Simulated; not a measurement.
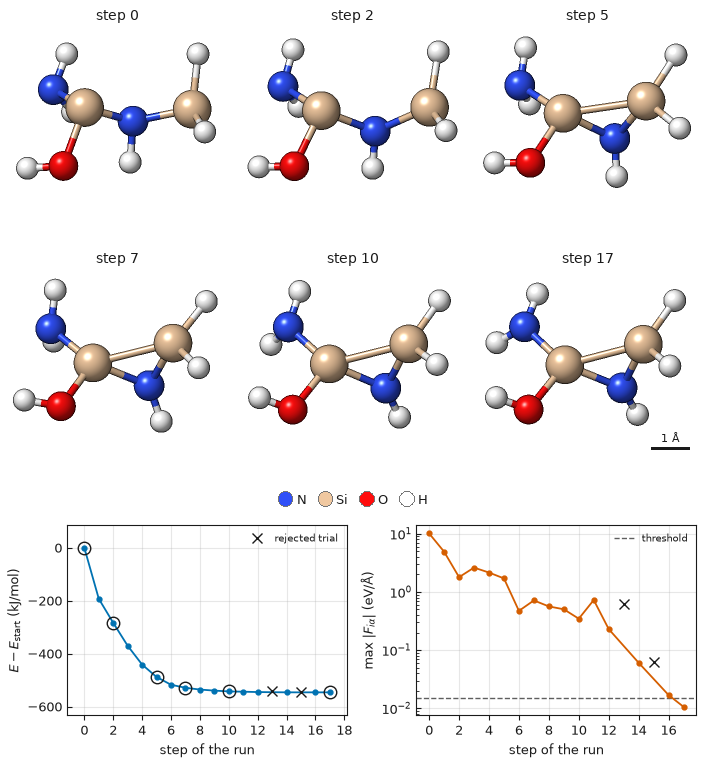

Frames of a relaxation of Si$_{2}$N$_{2}$H$_{6}$O, marked on the history of the run. The picture is a ball-and-stick view, seen at a tilt.

The run was meant to prepare an end point of a later path (inversion) calculation, from a guessed geometry; whether the relaxed structure still is that end point isn't judged here.

Computed with RKS PBE0-D4/def2-SVP. (no spin polarisation; force threshold 0.015 eV/Å; at most 40 steps)

> What happens along the run?

The largest moves after the best rigid fit, 1.25 Å, are those of H atoms. By element the largest moves are H 1.25 Å, N 0.85 Å, Si 0.77 Å, O 0.15 Å. Among the contacts that change: Si–Si 2.860 → 2.237 Å, N–Si 1.542 → 1.718 Å, N–Si 1.635 → 1.770 Å, H–N 1.097 → 1.014 Å. New bonds form: Si–Si (2.86 → 2.24 Å). Among the angles between lasting bonds that change: Si–N–Si 128.3° → 79.7°, Si–N–H 104.9° → 142.4°, N–Si–N 92.7° → 125.2°. After 15 accepted moves (17 points after the start) the energy has fallen by 546.0 kJ/mol. The largest force component goes from 10 to 0.011 eV/Å. The line search rejected the trial steps at points 13, 15 of the run, counted from 0. From step 0 to 2: an N atom moves most (0.36 Å), energy −283.3 kJ/mol. From step 2 to 5: a Si atom moves most (0.58 Å), energy −204.6 kJ/mol. From step 5 to 7: an H atom moves most (0.39 Å), energy −40.9 kJ/mol. From step 7 to 10: an H atom moves most (0.51 Å), energy −13.8 kJ/mol. From step 10 to 17: an H atom moves most (0.30 Å), energy −3.49 kJ/mol.

Timing: the PBE0-D4/def2-SVP relaxation behind this (11 atoms in its input) took 30 s of wall time on 2 threads of Intel Xeon 6975P-C (Granite Rapids), with a peak memory of 0.26 GiB. Command: `dft run input.yaml --threads 2 --pin off --max-ram 3072MiB --backend cpu --events-out ev --progress --plain --runs-dir out`. The host was shared, so the time is rough. The program was a development build.
